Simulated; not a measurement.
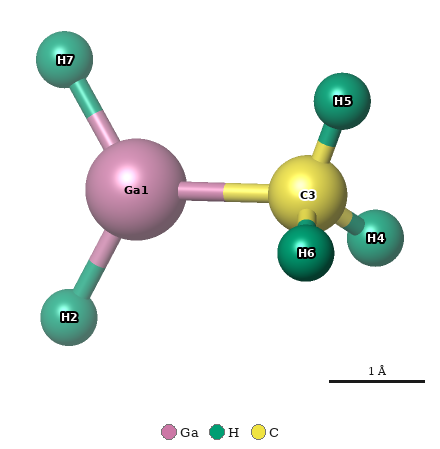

**Figure 1.** The starting structure (ball-and-stick view, seen at a tilt; atoms are numbered from 1 in the order of the input). Sticks mark near contacts. Bond lengths as drawn: C–Ga 1.99 Å, C–H 1.08 to 1.09 Å and Ga–H 1.58 Å.

Nudged elastic band of CH5Ga

CH5Ga, computed with RHF/def2-TZVP.

It belongs to a series of runs on one base structure; here: band between the two ends. Figures and captions count atoms from 1; the log counts them from 0 in places.

### The program's output
```
Engine: dft, aarch64-unknown-linux-gnu
Functional definition: HF
  exchange = exact_x
  correlation = 0
935 factors; their error is unknown
mean field evaluation 1: about -53440.9976 eV, gradient 2.7e1 eV
mean field evaluation 2: about -53442.5611 eV, gradient 1.3e1 eV
mean field evaluation 4: about -53442.9503 eV, gradient 1.2e0 eV
mean field evaluation 8: about -53443.7558 eV, gradient 4.6e-1 eV
mean field -53443.75590214 eV, -1964.0218039249 hartree, gradient 1.3e-5 eV, S^2 0.000000; 0 other end points of the search recorded, 0 dependent functions left out
the calculation of the forces begins
reference -53443.75590214 eV, -1964.0218039249 hartree; 21, 21 occupied and 88, 88 virtual orbitals, 935 factors
935 factors; their error is unknown
mean field evaluation 16: about -53442.4867 eV, gradient 8.6e0 eV
mean field -53443.50361711 eV, -1964.0125326211 hartree, gradient 1.0e-5 eV, S^2 0.000000; 0 other end points of the search recorded, 0 dependent functions left out
[... from here on the field's lines of each further geometry are left out, up to the last ...]
NEB iter   1: max|band force component| = 1.175e1 eV/Å  barrier→ = 6.1018 eV  barrier← = 5.8495 eV  Δτ_max = 0.2000 Å  (403 SCF iters)
NEB iter   2: max|band force component| = 4.744e0 eV/Å  barrier→ = 4.8189 eV  barrier← = 4.5666 eV  Δτ_max = 0.2000 Å  (256 SCF iters)
NEB iter   3: max|band force component| = 2.287e0 eV/Å  barrier→ = 4.1699 eV  barrier← = 3.9177 eV  Δτ_max = 0.2000 Å  (242 SCF iters)
NEB iter   4: max|band force component| = 1.100e0 eV/Å  barrier→ = 3.7681 eV  barrier← = 3.5158 eV  Δτ_max = 0.2000 Å  (226 SCF iters)
NEB iter   5: max|band force component| = 1.080e0 eV/Å  barrier→ = 2.9567 eV  barrier← = 2.7045 eV  Δτ_max = 0.1008 Å  (229 SCF iters)
NEB iter   6: max|band force component| = 6.374e-1 eV/Å  barrier→ = 2.9677 eV  barrier← = 2.7155 eV  Δτ_max = 0.0999 Å  (226 SCF iters)
NEB iter   7: max|band force component| = 2.068e0 eV/Å  barrier→ = 3.2581 eV  barrier← = 3.0058 eV  CI = image 3  Δτ_max = 0.1000 Å  (225 SCF iters)
NEB iter   8: max|band force component| = 1.817e0 eV/Å  barrier→ = 3.3309 eV  barrier← = 3.0786 eV  CI = image 3  Δτ_max = 0.1030 Å  (213 SCF iters)
NEB iter   9: max|band force component| = 9.414e-1 eV/Å  barrier→ = 3.6475 eV  barrier← = 3.3952 eV  CI = image 3  Δτ_max = 0.1457 Å  (222 SCF iters)
NEB iter  10: max|band force component| = 3.439e-1 eV/Å  barrier→ = 3.6318 eV  barrier← = 3.3796 eV  CI = image 3  Δτ_max = 0.1319 Å  (220 SCF iters)
NEB iter  11: max|band force component| = 1.341e-1 eV/Å  barrier→ = 3.6296 eV  barrier← = 3.3773 eV  CI = image 3  Δτ_max = 0.1085 Å  (208 SCF iters)
NEB iter  12: max|band force component| = 2.027e-1 eV/Å  barrier→ = 3.6141 eV  barrier← = 3.3618 eV  CI = image 3  Δτ_max = 0.0548 Å  (208 SCF iters)
NEB iter  13: max|band force component| = 1.587e-1 eV/Å  barrier→ = 3.6115 eV  barrier← = 3.3592 eV  CI = image 3  Δτ_max = 0.0397 Å  (212 SCF iters)
NEB iter  14: max|band force component| = 9.418e-2 eV/Å  barrier→ = 3.6107 eV  barrier← = 3.3584 eV  CI = image 3  Δτ_max = 0.0371 Å  (215 SCF iters)
NEB iter  15: max|band force component| = 3.815e-2 eV/Å  barrier→ = 3.6106 eV  barrier← = 3.3583 eV  CI = image 3  Δτ_max = 0.0489 Å  (213 SCF iters)
NEB iter  16: max|band force component| = 3.444e-2 eV/Å  barrier→ = 3.6106 eV  barrier← = 3.3583 eV  CI = image 3  Δτ_max = 0.0380 Å  (214 SCF iters)
the calculation of the forces begins
reference -53443.50130541 eV, -1964.0124476677 hartree; 21, 21 occupied and 88, 88 virtual orbitals, 935 factors
935 factors; their error is unknown
mean field evaluation 1056: about -53440.1452 eV, gradient 4.8e-1 eV
mean field -53440.14534732 eV, -1963.8891184823 hartree, gradient 1.3e-5 eV, S^2 0.000000; 1 other end points of the search recorded, 0 dependent functions left out
the calculation of the forces begins
reference -53440.14534732 eV, -1963.8891184823 hartree; 21, 21 occupied and 88, 88 virtual orbitals, 935 factors
NEB iter  17: max|band force component| = 2.367e-2 eV/Å  barrier→ = 3.6106 eV  barrier← = 3.3583 eV  CI = image 3  Δτ_max = 0.0000 Å  (584 SCF iters)
```

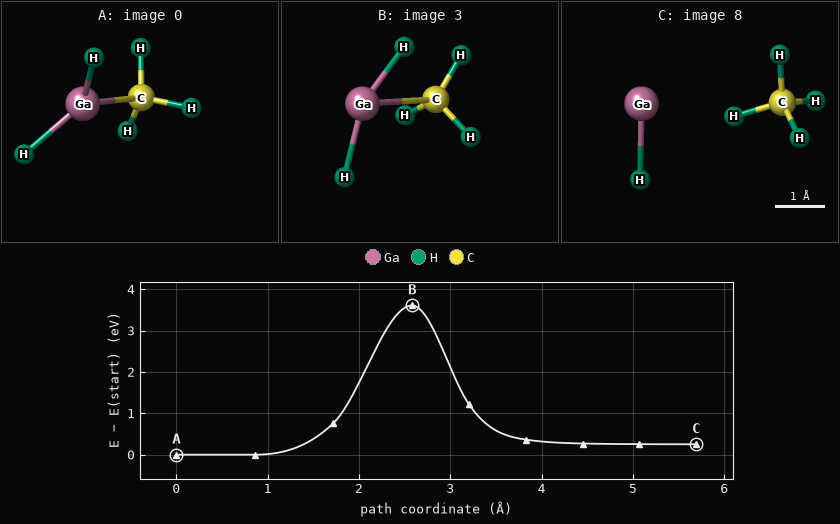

**Figure 2.** Images of the last band (counted from 0; ball-and-stick, seen at a tilt) above the energy along the path; the line is a cubic interpolation that uses the forces. The highest image is number 3, 3.611 eV above the start and 3.358 eV above the end (the climbing image); the end lies 0.252 eV above the start. The path is 5.69 Å long. The band converged in 17 iterations.

```
Total energy: -53440.14534732 eV, -1963.8891184823 hartree
Atom 0 at    -0.251481     0.030255     0.566133 Å, force    -0.000634    -0.001452    -0.003098 eV/Å
Atom 1 at     0.939665     0.336983     1.515783 Å, force     0.000405    -0.000055     0.000256 eV/Å
Atom 2 at     2.048908     0.020814     0.214159 Å, force     0.001086     0.001799     0.002134 eV/Å
Atom 3 at     2.215603    -0.993948    -0.130017 Å, force    -0.001053    -0.000549    -0.000610 eV/Å
Atom 4 at     2.148735     0.728547    -0.601477 Å, force     0.000256    -0.000679    -0.000213 eV/Å
Atom 5 at     2.757867     0.261857     0.994280 Å, force    -0.000880     0.000032    -0.001091 eV/Å
Atom 6 at    -0.649198    -0.384606    -0.881660 Å, force     0.000820     0.000904     0.002622 eV/Å
Dipole moment:     0.025934    -0.021746    -0.082181 e Å
this run last wrote the band of iteration 17 to [file]
```

### The last band as extended XYZ (Å, eV, eV/Å)
```
7
Properties=species:S:1:pos:R:3:forces:R:3 image=0 energy=-53443.75590
Ga    0.2745   -0.0633    0.4868    0.0020   0.0004  -0.0014
H    -0.1486   -0.4230    1.9687    0.0005  -0.0002   0.0006
C     2.2009    0.0604    0.0086    0.0003  -0.0004   0.0015
H     2.6928   -0.8913    0.1909   -0.0009  -0.0003   0.0000
H     2.3552    0.3318   -1.0285   -0.0010   0.0002  -0.0005
H     2.6971    0.7967    0.6347   -0.0009   0.0002   0.0001
H    -0.8619    0.1887   -0.5841   -0.0001   0.0001  -0.0004
7
Properties=species:S:1:pos:R:3:forces:R:3 image=1 energy=-53443.75595
Ga    0.2782   -0.0424    0.5054   -0.0012  -0.0005   0.0007
H    -0.1874    0.0048    2.0166   -0.0002   0.0000  -0.0003
C     2.2041    0.0572    0.0206    0.0018   0.0007  -0.0006
H     2.5779   -0.9454   -0.1753   -0.0002  -0.0003   0.0001
H     2.3546    0.6368   -0.8839   -0.0001  -0.0001   0.0000
H     2.8050    0.4838    0.8150    0.0000   0.0000   0.0000
H    -0.8222   -0.1947   -0.6213    0.0000   0.0002   0.0001
7
Properties=species:S:1:pos:R:3:forces:R:3 image=2 energy=-53442.99045
Ga    0.1518   -0.0155    0.4385    1.2342  -0.0200  -0.3484
H     0.4018    0.3405    1.9067   -1.5776   0.1855   1.1511
C     2.0970    0.0052    0.0813    0.1351  -0.0874  -0.4204
H     2.3796   -0.9763   -0.2724    0.4374  -0.0406  -0.3378
H     2.2875    0.7530   -0.6756    0.4384  -0.0700  -0.3307
H     2.6762    0.2435    0.9704   -0.2153  -0.0440  -0.1371
H    -0.7837   -0.3505   -0.7717   -0.4523   0.0766   0.4233
7
Properties=species:S:1:pos:R:3:forces:R:3 image=3 energy=-53440.14535
Ga   -0.2515    0.0303    0.5661   -0.0006  -0.0015  -0.0031
H     0.9397    0.3370    1.5158    0.0004  -0.0001   0.0003
C     2.0489    0.0208    0.2142    0.0011   0.0018   0.0021
H     2.2156   -0.9939   -0.1300   -0.0011  -0.0005  -0.0006
H     2.1487    0.7285   -0.6015    0.0003  -0.0007  -0.0002
H     2.7579    0.2619    0.9943   -0.0009   0.0000  -0.0011
H    -0.6492   -0.3846   -0.8817    0.0008   0.0009   0.0026
7
Properties=species:S:1:pos:R:3:forces:R:3 image=4 energy=-53442.53705
Ga   -0.5690    0.0685    0.6375   -1.9329   0.0656   0.3894
H     1.2394    0.2851    1.1733    1.7441  -0.5663  -2.0034
C     2.0499    0.0562    0.3516    0.0292   0.2546   0.8422
H     2.1262   -0.9713   -0.0132   -0.4689   0.2601   0.5411
H     2.0766    0.7040   -0.5282   -0.4619   0.0666   0.5977
H     2.8945    0.2719    0.9725    0.7774   0.0158  -0.0265
H    -0.6075   -0.4144   -0.9163    0.3131  -0.0964  -0.3405
7
Properties=species:S:1:pos:R:3:forces:R:3 image=5 energy=-53443.39094
Ga   -1.0826   -0.0003    0.5837   -0.2947  -0.0180  -0.0287
H     1.3902    0.2273    1.1315    0.1015   0.0000  -0.0178
C     2.1847    0.0754    0.4078    0.0834  -0.0002   0.0108
H     2.1489   -0.9340    0.0193    0.0049   0.0111   0.0392
H     2.0830    0.7745   -0.4120    0.0058   0.0119   0.0391
H     3.1191    0.2413    0.9236    0.1216  -0.0009  -0.0304
H    -0.6333   -0.3843   -0.9767   -0.0226  -0.0040  -0.0123
7
Properties=species:S:1:pos:R:3:forces:R:3 image=6 energy=-53443.48576
Ga   -1.4935   -0.1281    0.4191   -0.0356  -0.0048  -0.0164
H     1.5786    0.2183    1.2620    0.0142   0.0011   0.0098
C     2.3103    0.0925    0.4724    0.0240  -0.0008  -0.0033
H     2.2140   -0.8935    0.0362    0.0014   0.0006   0.0117
H     2.1524    0.8386   -0.2956    0.0027   0.0057   0.0076
H     3.3002    0.2081    0.8942    0.0160  -0.0001  -0.0071
H    -0.8518   -0.3361   -1.1111   -0.0226  -0.0017  -0.0023
7
Properties=species:S:1:pos:R:3:forces:R:3 image=7 energy=-53443.50130
Ga   -1.7391   -0.2491    0.2923   -0.0053  -0.0010  -0.0041
H     1.7841    0.2125    1.3991    0.0105   0.0065   0.0045
C     2.4143    0.0778    0.5280   -0.0087  -0.0077   0.0167
H     2.3387   -0.9456    0.1820    0.0052   0.0048  -0.0084
H     2.0974    0.7493   -0.2597    0.0021  -0.0040  -0.0047
H     3.4408    0.2925    0.7957    0.0029   0.0012  -0.0024
H    -1.1261   -0.1375   -1.2602   -0.0067   0.0002  -0.0017
7
Properties=species:S:1:pos:R:3:forces:R:3 image=8 energy=-53443.50362
Ga   -1.9764   -0.1821    0.1747    0.0021  -0.0002  -0.0015
H     2.0328    0.1891    1.5447    0.0006  -0.0002  -0.0022
C     2.5103    0.1009    0.5765    0.0014   0.0002   0.0030
H     2.2750   -0.8620    0.1407    0.0002  -0.0008   0.0004
H     2.1567    0.8882   -0.0774    0.0000   0.0011  -0.0002
H     3.5827    0.1884    0.6970   -0.0024  -0.0003  -0.0006
H    -1.3710   -0.3225   -1.3790   -0.0018   0.0002   0.0011
```

This output came from the following input.

### The input
```yaml
crystal:
  periodic: [false, false, false]
  atoms:
    - { symbol: Ga, position_ang: [0.274531, -0.063343, 0.486828] }
    - { symbol: H, position_ang: [-0.148554, -0.422965, 1.968723] }
    - { symbol: C, position_ang: [2.200913, 0.060358, 0.008616] }
    - { symbol: H, position_ang: [2.692781, -0.891251, 0.190941] }
    - { symbol: H, position_ang: [2.355241, 0.331786, -1.02851] }
    - { symbol: H, position_ang: [2.697057, 0.796658, 0.634709] }
    - { symbol: H, position_ang: [-0.86187, 0.188659, -0.584106] }
basis:
  gaussian: { orbitals: def2-TZVP }
hamiltonian:
  xc: hf
neb:
  order_check: false
  images: 7
  f_tol: 0.03
  max_iterations: 60
  final_atoms:
    - { symbol: Ga, position_ang: [-1.97641192, -0.1821473, 0.17468544] }
    - { symbol: H, position_ang: [2.03276878, 0.18913604, 1.5446975] }
    - { symbol: C, position_ang: [2.51034183, 0.10086792, 0.57652584] }
    - { symbol: H, position_ang: [2.27496432, -0.86204869, 0.1407275] }
    - { symbol: H, position_ang: [2.15670376, 0.88818293, -0.07738337] }
    - { symbol: H, position_ang: [3.58269737, 0.18837624, 0.69697023] }
    - { symbol: H, position_ang: [-1.37096514, -0.32246514, -1.37902213] }
  initial_path:
    images:
      - { positions_ang: [[0.274531, -0.063343, 0.486828], [-0.148554, -0.422965, 1.968723], [2.200913, 0.060358, 0.008616], [2.692781, -0.891251, 0.190941], [2.355241, 0.331786, -1.02851], [2.697057, 0.796658, 0.634709], [-0.86187, 0.188659, -0.584106]] }
      - { positions_ang: [[0.2056145, -0.05643083, 0.36738672], [0.14850321, -0.31830396, 1.83662349], [2.18684578, 0.05088851, 0.10376088], [2.64479681, -0.92219518, 0.19805038], [2.26342993, 0.37984221, -0.9185135], [2.74870348, 0.74311624, 0.71961196], [-0.98779471, 0.12298501, -0.62971893]] }
      - { positions_ang: [[0.13669799, -0.04951866, 0.24794544], [0.44556042, -0.21364292, 1.70452397], [2.17277857, 0.04141902, 0.19890576], [2.59681263, -0.95313935, 0.20515977], [2.17161886, 0.42789841, -0.808517], [2.80034996, 0.68957448, 0.80451492], [-1.11371943, 0.05731102, -0.67533185]] }
      - { positions_ang: [[0.06778149, -0.04260649, 0.12850416], [0.74261763, -0.10898188, 1.57242446], [2.15871135, 0.03194953, 0.29405064], [2.54882844, -0.98408353, 0.21226915], [2.0798078, 0.47595462, -0.6985205], [2.85199644, 0.63603272, 0.88941788], [-1.23964414, -0.00836297, -0.72094478]] }
      - { positions_ang: [[-0.00113501, -0.03569432, 0.00906288], [1.03967484, -0.00432084, 1.44032494], [2.14464413, 0.02248004, 0.38919552], [2.50084425, -1.0150277, 0.21937854], [1.98799673, 0.52401083, -0.58852401], [2.90364291, 0.58249095, 0.97432083], [-1.36556885, -0.07403696, -0.76655771]] }
      - { positions_ang: [[-0.49495424, -0.07230756, 0.05046852], [1.28794832, 0.04404338, 1.46641808], [2.23606856, 0.04207701, 0.4360281], [2.44437427, -0.97678295, 0.19971578], [2.03017349, 0.61505385, -0.46073885], [3.07340653, 0.48396228, 0.90498318], [-1.36691792, -0.136144, -0.91967381]] }
      - { positions_ang: [[-0.98877346, -0.10892081, 0.09187416], [1.53622181, 0.0924076, 1.49251122], [2.32749298, 0.06167398, 0.48286068], [2.38790428, -0.93853819, 0.18005302], [2.07235025, 0.70609688, -0.33295369], [3.24317014, 0.3854336, 0.83564553], [-1.368267, -0.19825105, -1.07278992]] }
      - { positions_ang: [[-1.48259269, -0.14553406, 0.1332798], [1.78449529, 0.14077182, 1.51860436], [2.41891741, 0.08127095, 0.52969326], [2.3314343, -0.90029344, 0.16039026], [2.114527, 0.79713991, -0.20516853], [3.41293375, 0.28690492, 0.76630788], [-1.36961607, -0.26035809, -1.22590603]] }
      - { positions_ang: [[-1.97641192, -0.1821473, 0.17468544], [2.03276878, 0.18913604, 1.5446975], [2.51034183, 0.10086792, 0.57652584], [2.27496432, -0.86204869, 0.1407275], [2.15670376, 0.88818293, -0.07738337], [3.58269737, 0.18837624, 0.69697023], [-1.37096514, -0.32246514, -1.37902213]] }
```

Command:
```bash
dft run input.yaml --threads 2 --pin off --max-ram 3072MiB --backend cpu --events-out ev --progress --plain --runs-dir out
```

### Summary

- outcome: converged
- highest image above the start: 3.611 eV
- highest image above the end: 3.358 eV
- hardware: 2 threads of Arm Neoverse V1, 24 GiB of memory available, shared host
- wall time: 1.7 min (CPU time 3.3 min)
- peak memory: 0.26 GiB

### Notes

Whether the highest image is a saddle point, and of what order, was not checked.
